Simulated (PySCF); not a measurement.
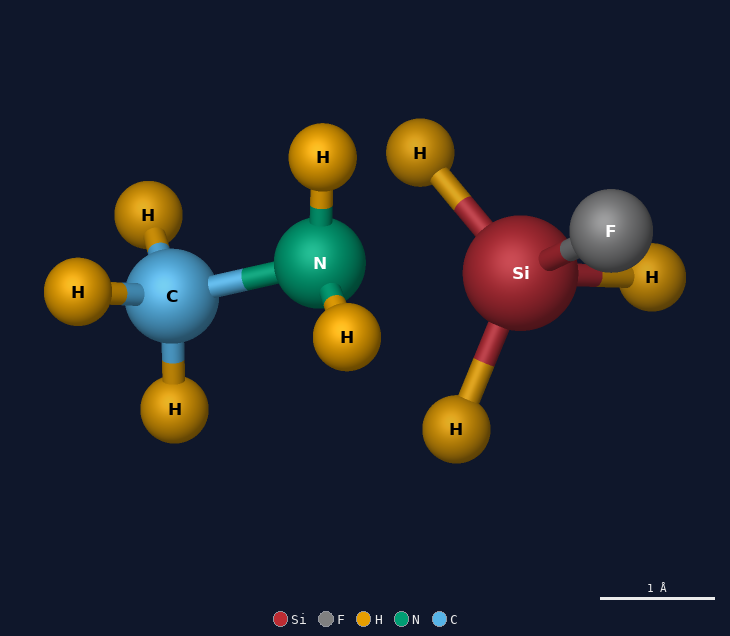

The geometry was computed by an optimisation with PBE0-D4/def2-TZVP. No frequency run is at hand to confirm it as a minimum.

### What is the molecular formula?

CH₈FNSi, 12 atoms: 1 carbon, 8 hydrogen, 1 fluorine, 1 nitrogen and 1 silicon. Judged by distances it falls into 2 fragments: FH3Si, CH5N.

### How many bonds of each kind are drawn?

3 Si–H, 3 C–H, 2 N–H, 1 F–Si, 1 C–N. Sticks follow a distance rule.

### Give the symmetry (Schoenflies symbol).

Cs.

### How many sets of symmetry-equivalent atoms are there?

9: 1 Si, 1 F, 2 H, 1 H, 2 H, 1 N, 1 C, 2 H, 1 H.

Time and hardware: a run of the PBE0-D4/def2-TZVP calculation behind this (12 atoms in its input) took 9.3 min of wall time on 4 threads of Arm Neoverse V1. The host was shared, so the time is rough.
